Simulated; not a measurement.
**CH$_{5}$F$_{2}$NSi: molecular dynamics (part 1 of 3)**

System: CH$_{5}$F$_{2}$NSi.
Method: RKS B3LYP/def2-SVP.

It belongs to a series of runs on one base structure; here: dynamics from the highest image of the converged band. Figures and captions count atoms from 1; the log counts them from 0 in places.

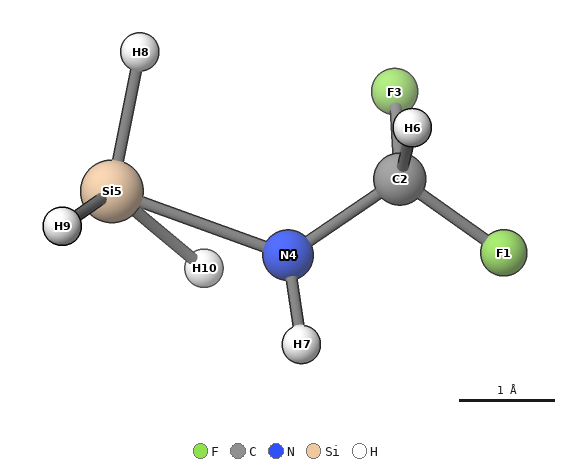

*The starting structure (ball-and-stick view, seen on its broad side; atoms are numbered from 1 in the order of the input).*

Bond lengths as drawn: C–F 1.35 to 1.36 Å, C–H 1.11 Å, C–N 1.42 Å, H–N 1.02 Å, H–Si 1.50 to 1.63 Å and N–Si 1.97 Å.

Input
```yaml
crystal:
  periodic: [false, false, false]
  atoms:
    - { symbol: F, position_ang: [-1.374025, -1.931646, -0.46075] }
    - { symbol: C, position_ang: [-0.634897, -1.055276, 0.265087] }
    - { symbol: F, position_ang: [0.428351, -1.718284, 0.777896] }
    - { symbol: "N", position_ang: [-0.164954, -0.006255, -0.574755] }
    - { symbol: Si, position_ang: [1.134638, 1.386317, -0.065077] }
    - { symbol: H, position_ang: [-1.253943, -0.702696, 1.114547] }
    - { symbol: H, position_ang: [-0.821093, 0.237417, -1.316062] }
    - { symbol: H, position_ang: [1.378431, 0.957684, 1.349974] }
    - { symbol: H, position_ang: [0.30616, 2.640767, 0.034937] }
    - { symbol: H, position_ang: [1.084334, 0.140871, -1.122997] }
basis:
  gaussian: { orbitals: def2-SVP }
hamiltonian:
  xc: b3lyp
md:
  timestep: 0.5
  n_steps: 200
  ensemble: nve
  temperature: 100.0
  initial_velocities: maxwell_boltzmann
  seed: 11288
```

Run on 2 threads of AMD EPYC (Zen 5), 16 GiB of memory available, shared host.

Run as:
```bash
dft run input.yaml --threads 2 --pin off --max-ram 3072MiB --backend cpu --events-out ev --progress --plain --runs-dir out
```

What the program printed
```
Engine: dft, x86_64-unknown-linux-gnu
Functional definition: B3LYP
  parameter a0 = 0.2
  parameter ax = 0.72
  parameter ac = 0.81
  exchange = (1 - a0 - ax)*slater_x + ax*b88_x + a0*exact_x
  correlation = (1 - ac)*vwn_rpa_c + ac*lyp_c
1061 factors; integrals over basis functions are off by at most 3.1e-4 eV
mean field evaluation 1: about -15904.2477 eV, gradient 5.1e1 eV
mean field evaluation 2: about -15893.0879 eV, gradient 8.4e1 eV
mean field evaluation 4: about -15909.0584 eV, gradient 6.1e0 eV
mean field evaluation 8: about -15909.1448 eV, gradient 5.5e-2 eV
mean field evaluation 16: about -15909.1448 eV, gradient 2.4e-5 eV
mean field -15909.14479310 eV, -584.6502875408 hartree, gradient 2.4e-5 eV, S^2 0.000000; 0 other end points of the search recorded, 0 dependent functions left out
the calculation of the forces begins
reference -15909.14501499 eV, -584.6502956951 hartree; 25, 25 occupied and 74, 74 virtual orbitals, 1061 factors
md step     0: t =     0.00 fs  T =   100.0 K  F+E_penalty+E_count = -15909.14479310 eV  E_kin = 0.103408 eV  conserved = -15909.04138510 eV  (26 SCF iters)
these checks for a lower state are left out or cut short: starts, cluster_reference, orbital_swaps, neighbouring_geometries, increment
1061 factors; integrals over basis functions are off by at most 3.1e-4 eV
mean field -15909.14272320 eV, -584.6502114732 hartree, gradient 1.0e-5 eV, S^2 0.000000; 0 other end points of the search recorded, 0 dependent functions left out
the calculation of the forces begins
reference -15909.14294529 eV, -584.6502196350 hartree; 25, 25 occupied and 74, 74 virtual orbitals, 1061 factors
md step     1: t =     0.50 fs  T =    98.0 K  F+E_penalty+E_count = -15909.14272320 eV  E_kin = 0.101382 eV  conserved = -15909.04134153 eV  (30 SCF iters)
[... from here on the SCF iterations and repeated set-up lines of each step are left out, up to the last step ...]
md step     2: t =     1.00 fs  T =    92.7 K  F+E_penalty+E_count = -15909.13711067 eV  E_kin = 0.095868 eV  conserved = -15909.04124273 eV  (24 SCF iters)
md step     3: t =     1.50 fs  T =    85.4 K  F+E_penalty+E_count = -15909.12948432 eV  E_kin = 0.088360 eV  conserved = -15909.04112477 eV  (25 SCF iters)
md step     4: t =     2.00 fs  T =    78.0 K  F+E_penalty+E_count = -15909.12168990 eV  E_kin = 0.080666 eV  conserved = -15909.04102360 eV  (25 SCF iters)
md step     5: t =     2.50 fs  T =    71.9 K  F+E_penalty+E_count = -15909.11532834 eV  E_kin = 0.074365 eV  conserved = -15909.04096297 eV  (24 SCF iters)
md step     6: t =     3.00 fs  T =    68.1 K  F+E_penalty+E_count = -15909.11136033 eV  E_kin = 0.070407 eV  conserved = -15909.04095302 eV  (25 SCF iters)
md step     7: t =     3.50 fs  T =    66.7 K  F+E_penalty+E_count = -15909.10994913 eV  E_kin = 0.068962 eV  conserved = -15909.04098672 eV  (25 SCF iters)
md step     8: t =     4.00 fs  T =    67.2 K  F+E_penalty+E_count = -15909.11057767 eV  E_kin = 0.069537 eV  conserved = -15909.04104110 eV  (24 SCF iters)
md step     9: t =     4.50 fs  T =    69.0 K  F+E_penalty+E_count = -15909.11241879 eV  E_kin = 0.071337 eV  conserved = -15909.04108211 eV  (25 SCF iters)
md step    10: t =     5.00 fs  T =    71.4 K  F+E_penalty+E_count = -15909.11487399 eV  E_kin = 0.073799 eV  conserved = -15909.04107519 eV  (31 SCF iters)
md step    11: t =     5.50 fs  T =    74.6 K  F+E_penalty+E_count = -15909.11810623 eV  E_kin = 0.077105 eV  conserved = -15909.04100107 eV  (30 SCF iters)
md step    12: t =     6.00 fs  T =    79.7 K  F+E_penalty+E_count = -15909.12332322 eV  E_kin = 0.082453 eV  conserved = -15909.04086983 eV  (30 SCF iters)
md step    13: t =     6.50 fs  T =    88.9 K  F+E_penalty+E_count = -15909.13260716 eV  E_kin = 0.091886 eV  conserved = -15909.04072155 eV  (31 SCF iters)
md step    14: t =     7.00 fs  T =   104.1 K  F+E_penalty+E_count = -15909.14829615 eV  E_kin = 0.107690 eV  conserved = -15909.04060646 eV  (30 SCF iters)
md step    15: t =     7.50 fs  T =   127.3 K  F+E_penalty+E_count = -15909.17222367 eV  E_kin = 0.131667 eV  conserved = -15909.04055691 eV  (29 SCF iters)
md step    16: t =     8.00 fs  T =   159.3 K  F+E_penalty+E_count = -15909.20525670 eV  E_kin = 0.164691 eV  conserved = -15909.04056603 eV  (30 SCF iters)
md step    17: t =     8.50 fs  T =   200.0 K  F+E_penalty+E_count = -15909.24739808 eV  E_kin = 0.206792 eV  conserved = -15909.04060571 eV  (30 SCF iters)
md step    18: t =     9.00 fs  T =   249.1 K  F+E_penalty+E_count = -15909.29824396 eV  E_kin = 0.257584 eV  conserved = -15909.04065990 eV  (27 SCF iters)
md step    19: t =     9.50 fs  T =   306.1 K  F+E_penalty+E_count = -15909.35728553 eV  E_kin = 0.316528 eV  conserved = -15909.04075777 eV  (30 SCF iters)
md step    20: t =    10.00 fs  T =   370.0 K  F+E_penalty+E_count = -15909.42357687 eV  E_kin = 0.382600 eV  conserved = -15909.04097657 eV  (29 SCF iters)
md step    21: t =    10.50 fs  T =   438.4 K  F+E_penalty+E_count = -15909.49472255 eV  E_kin = 0.453322 eV  conserved = -15909.04140040 eV  (29 SCF iters)
md step    22: t =    11.00 fs  T =   506.5 K  F+E_penalty+E_count = -15909.56581374 eV  E_kin = 0.523793 eV  conserved = -15909.04202042 eV  (29 SCF iters)
md step    23: t =    11.50 fs  T =   567.8 K  F+E_penalty+E_count = -15909.62973730 eV  E_kin = 0.587132 eV  conserved = -15909.04260563 eV  (29 SCF iters)
md step    24: t =    12.00 fs  T =   616.9 K  F+E_penalty+E_count = -15909.68056090 eV  E_kin = 0.637875 eV  conserved = -15909.04268548 eV  (29 SCF iters)
md step    25: t =    12.50 fs  T =   655.6 K  F+E_penalty+E_count = -15909.71986789 eV  E_kin = 0.677972 eV  conserved = -15909.04189588 eV  (29 SCF iters)
md step    26: t =    13.00 fs  T =   696.5 K  F+E_penalty+E_count = -15909.76090500 eV  E_kin = 0.720265 eV  conserved = -15909.04063953 eV  (29 SCF iters)
md step    27: t =    13.50 fs  T =   756.0 K  F+E_penalty+E_count = -15909.82196929 eV  E_kin = 0.781795 eV  conserved = -15909.04017436 eV  (29 SCF iters)
md step    28: t =    14.00 fs  T =   839.1 K  F+E_penalty+E_count = -15909.90908210 eV  E_kin = 0.867719 eV  conserved = -15909.04136358 eV  (28 SCF iters)
md step    29: t =    14.50 fs  T =   929.8 K  F+E_penalty+E_count = -15910.00499275 eV  E_kin = 0.961512 eV  conserved = -15909.04348074 eV  (28 SCF iters)
md step    30: t =    15.00 fs  T =  1000.4 K  F+E_penalty+E_count = -15910.07947307 eV  E_kin = 1.034471 eV  conserved = -15909.04500171 eV  (29 SCF iters)
md step    31: t =    15.50 fs  T =  1030.1 K  F+E_penalty+E_count = -15910.11043097 eV  E_kin = 1.065253 eV  conserved = -15909.04517806 eV  (29 SCF iters)
md step    32: t =    16.00 fs  T =  1016.0 K  F+E_penalty+E_count = -15910.09498631 eV  E_kin = 1.050663 eV  conserved = -15909.04432372 eV  (29 SCF iters)
md step    33: t =    16.50 fs  T =   969.5 K  F+E_penalty+E_count = -15910.04566818 eV  E_kin = 1.002546 eV  conserved = -15909.04312261 eV  (29 SCF iters)
md step    34: t =    17.00 fs  T =   907.7 K  F+E_penalty+E_count = -15909.98071683 eV  E_kin = 0.938653 eV  conserved = -15909.04206402 eV  (29 SCF iters)
md step    35: t =    17.50 fs  T =   846.5 K  F+E_penalty+E_count = -15909.91667474 eV  E_kin = 0.875349 eV  conserved = -15909.04132601 eV  (29 SCF iters)
md step    36: t =    18.00 fs  T =   797.3 K  F+E_penalty+E_count = -15909.86540879 eV  E_kin = 0.824520 eV  conserved = -15909.04088845 eV  (29 SCF iters)
md step    37: t =    18.50 fs  T =   767.3 K  F+E_penalty+E_count = -15909.83415059 eV  E_kin = 0.793478 eV  conserved = -15909.04067270 eV  (26 SCF iters)
md step    38: t =    19.00 fs  T =   760.0 K  F+E_penalty+E_count = -15909.82653513 eV  E_kin = 0.785907 eV  conserved = -15909.04062850 eV  (29 SCF iters)
md step    39: t =    19.50 fs  T =   776.1 K  F+E_penalty+E_count = -15909.84330695 eV  E_kin = 0.802544 eV  conserved = -15909.04076255 eV  (29 SCF iters)
md step    40: t =    20.00 fs  T =   813.4 K  F+E_penalty+E_count = -15909.88223264 eV  E_kin = 0.841106 eV  conserved = -15909.04112639 eV  (29 SCF iters)
md step    41: t =    20.50 fs  T =   866.1 K  F+E_penalty+E_count = -15909.93739516 eV  E_kin = 0.895616 eV  conserved = -15909.04177918 eV  (28 SCF iters)
md step    42: t =    21.00 fs  T =   924.2 K  F+E_penalty+E_count = -15909.99846688 eV  E_kin = 0.955745 eV  conserved = -15909.04272181 eV  (29 SCF iters)
md step    43: t =    21.50 fs  T =   974.0 K  F+E_penalty+E_count = -15910.05100524 eV  E_kin = 1.007215 eV  conserved = -15909.04379018 eV  (28 SCF iters)
md step    44: t =    22.00 fs  T =  1000.7 K  F+E_penalty+E_count = -15910.07934898 eV  E_kin = 1.034808 eV  conserved = -15909.04454077 eV  (29 SCF iters)
md step    45: t =    22.50 fs  T =   995.3 K  F+E_penalty+E_count = -15910.07354678 eV  E_kin = 1.029243 eV  conserved = -15909.04430416 eV  (29 SCF iters)
md step    46: t =    23.00 fs  T =   963.4 K  F+E_penalty+E_count = -15910.03893705 eV  E_kin = 0.996240 eV  conserved = -15909.04269729 eV  (29 SCF iters)
md step    47: t =    23.50 fs  T =   928.4 K  F+E_penalty+E_count = -15910.00054730 eV  E_kin = 0.960088 eV  conserved = -15909.04045931 eV  (29 SCF iters)
md step    48: t =    24.00 fs  T =   920.5 K  F+E_penalty+E_count = -15909.99122284 eV  E_kin = 0.951825 eV  conserved = -15909.03939745 eV  (28 SCF iters)
md step    49: t =    24.50 fs  T =   952.9 K  F+E_penalty+E_count = -15910.02592122 eV  E_kin = 0.985330 eV  conserved = -15909.04059107 eV  (29 SCF iters)
md step    50: t =    25.00 fs  T =  1009.5 K  F+E_penalty+E_count = -15910.08695460 eV  E_kin = 1.043935 eV  conserved = -15909.04301925 eV  (29 SCF iters)
md step    51: t =    25.50 fs  T =  1057.2 K  F+E_penalty+E_count = -15910.13805181 eV  E_kin = 1.093220 eV  conserved = -15909.04483136 eV  (29 SCF iters)
md step    52: t =    26.00 fs  T =  1069.1 K  F+E_penalty+E_count = -15910.15070112 eV  E_kin = 1.105492 eV  conserved = -15909.04520942 eV  (29 SCF iters)
md step    53: t =    26.50 fs  T =  1037.3 K  F+E_penalty+E_count = -15910.11719884 eV  E_kin = 1.072700 eV  conserved = -15909.04449922 eV  (29 SCF iters)
md step    54: t =    27.00 fs  T =   970.4 K  F+E_penalty+E_count = -15910.04688534 eV  E_kin = 1.003522 eV  conserved = -15909.04336355 eV  (29 SCF iters)
md step    55: t =    27.50 fs  T =   884.3 K  F+E_penalty+E_count = -15909.95667693 eV  E_kin = 0.914427 eV  conserved = -15909.04225009 eV  (29 SCF iters)
md step    56: t =    28.00 fs  T =   795.6 K  F+E_penalty+E_count = -15909.86401198 eV  E_kin = 0.822669 eV  conserved = -15909.04134272 eV  (26 SCF iters)
md step    57: t =    28.50 fs  T =   718.4 K  F+E_penalty+E_count = -15909.78356347 eV  E_kin = 0.742876 eV  conserved = -15909.04068756 eV  (29 SCF iters)
md step    58: t =    29.00 fs  T =   663.2 K  F+E_penalty+E_count = -15909.72612183 eV  E_kin = 0.685817 eV  conserved = -15909.04030457 eV  (29 SCF iters)
md step    59: t =    29.50 fs  T =   636.1 K  F+E_penalty+E_count = -15909.69804419 eV  E_kin = 0.657807 eV  conserved = -15909.04023726 eV  (29 SCF iters)
md step    60: t =    30.00 fs  T =   638.2 K  F+E_penalty+E_count = -15909.70049291 eV  E_kin = 0.659934 eV  conserved = -15909.04055876 eV  (29 SCF iters)
md step    61: t =    30.50 fs  T =   664.4 K  F+E_penalty+E_count = -15909.72837467 eV  E_kin = 0.687032 eV  conserved = -15909.04134253 eV  (29 SCF iters)
md step    62: t =    31.00 fs  T =   702.9 K  F+E_penalty+E_count = -15909.76947919 eV  E_kin = 0.726897 eV  conserved = -15909.04258243 eV  (29 SCF iters)
md step    63: t =    31.50 fs  T =   736.0 K  F+E_penalty+E_count = -15909.80510163 eV  E_kin = 0.761064 eV  conserved = -15909.04403782 eV  (29 SCF iters)
md step    64: t =    32.00 fs  T =   744.0 K  F+E_penalty+E_count = -15909.81441783 eV  E_kin = 0.769358 eV  conserved = -15909.04505944 eV  (29 SCF iters)
md step    65: t =    32.50 fs  T =   715.7 K  F+E_penalty+E_count = -15909.78477329 eV  E_kin = 0.740098 eV  conserved = -15909.04467570 eV  (29 SCF iters)
md step    66: t =    33.00 fs  T =   660.6 K  F+E_penalty+E_count = -15909.72556868 eV  E_kin = 0.683152 eV  conserved = -15909.04241677 eV  (29 SCF iters)
md step    67: t =    33.50 fs  T =   612.7 K  F+E_penalty+E_count = -15909.67309803 eV  E_kin = 0.633540 eV  conserved = -15909.03955796 eV  (29 SCF iters)
md step    68: t =    34.00 fs  T =   610.7 K  F+E_penalty+E_count = -15909.67020599 eV  E_kin = 0.631538 eV  conserved = -15909.03866831 eV  (29 SCF iters)
md step    69: t =    34.50 fs  T =   666.4 K  F+E_penalty+E_count = -15909.72972921 eV  E_kin = 0.689067 eV  conserved = -15909.04066198 eV  (29 SCF iters)
md step    70: t =    35.00 fs  T =   752.6 K  F+E_penalty+E_count = -15909.82186082 eV  E_kin = 0.778298 eV  conserved = -15909.04356280 eV  (29 SCF iters)
md step    71: t =    35.50 fs  T =   828.1 K  F+E_penalty+E_count = -15909.90151261 eV  E_kin = 0.856368 eV  conserved = -15909.04514467 eV  (29 SCF iters)
md step    72: t =    36.00 fs  T =   866.5 K  F+E_penalty+E_count = -15909.94107142 eV  E_kin = 0.896044 eV  conserved = -15909.04502756 eV  (28 SCF iters)
md step    73: t =    36.50 fs  T =   864.9 K  F+E_penalty+E_count = -15909.93837849 eV  E_kin = 0.894354 eV  conserved = -15909.04402458 eV  (29 SCF iters)
md step    74: t =    37.00 fs  T =   834.9 K  F+E_penalty+E_count = -15909.90628524 eV  E_kin = 0.863382 eV  conserved = -15909.04290359 eV  (26 SCF iters)
md step    75: t =    37.50 fs  T =   792.1 K  F+E_penalty+E_count = -15909.86111962 eV  E_kin = 0.819131 eV  conserved = -15909.04198815 eV  (29 SCF iters)
md step    76: t =    38.00 fs  T =   750.1 K  F+E_penalty+E_count = -15909.81700405 eV  E_kin = 0.775673 eV  conserved = -15909.04133097 eV  (29 SCF iters)
md step    77: t =    38.50 fs  T =   718.9 K  F+E_penalty+E_count = -15909.78434819 eV  E_kin = 0.743416 eV  conserved = -15909.04093235 eV  (30 SCF iters)
md step    78: t =    39.00 fs  T =   704.6 K  F+E_penalty+E_count = -15909.76946012 eV  E_kin = 0.728628 eV  conserved = -15909.04083248 eV  (29 SCF iters)
md step    79: t =    39.50 fs  T =   708.6 K  F+E_penalty+E_count = -15909.77381067 eV  E_kin = 0.732702 eV  conserved = -15909.04110897 eV  (29 SCF iters)
md step    80: t =    40.00 fs  T =   726.3 K  F+E_penalty+E_count = -15909.79291072 eV  E_kin = 0.751079 eV  conserved = -15909.04183174 eV  (29 SCF iters)
md step    81: t =    40.50 fs  T =   747.1 K  F+E_penalty+E_count = -15909.81551015 eV  E_kin = 0.772533 eV  conserved = -15909.04297716 eV  (29 SCF iters)
md step    82: t =    41.00 fs  T =   754.5 K  F+E_penalty+E_count = -15909.82447238 eV  E_kin = 0.780187 eV  conserved = -15909.04428524 eV  (29 SCF iters)
md step    83: t =    41.50 fs  T =   731.4 K  F+E_penalty+E_count = -15909.80140586 eV  E_kin = 0.756291 eV  conserved = -15909.04511517 eV  (30 SCF iters)
md step    84: t =    42.00 fs  T =   669.3 K  F+E_penalty+E_count = -15909.73673139 eV  E_kin = 0.692153 eV  conserved = -15909.04457860 eV  (30 SCF iters)
md step    85: t =    42.50 fs  T =   580.2 K  F+E_penalty+E_count = -15909.64226953 eV  E_kin = 0.599924 eV  conserved = -15909.04234517 eV  (29 SCF iters)
md step    86: t =    43.00 fs  T =   497.5 K  F+E_penalty+E_count = -15909.55413084 eV  E_kin = 0.514420 eV  conserved = -15909.03971047 eV  (30 SCF iters)
md step    87: t =    43.50 fs  T =   457.7 K  F+E_penalty+E_count = -15909.51232295 eV  E_kin = 0.473343 eV  conserved = -15909.03897951 eV  (30 SCF iters)
md step    88: t =    44.00 fs  T =   471.2 K  F+E_penalty+E_count = -15909.52798330 eV  E_kin = 0.487209 eV  conserved = -15909.04077448 eV  (30 SCF iters)
```

Timing: the B3LYP/def2-SVP dynamics run behind this (10 atoms in its input) took 3.5 min of wall time on 2 threads of AMD EPYC 9R45 (Zen 5). The machine was shared with other jobs. The program was a development build.
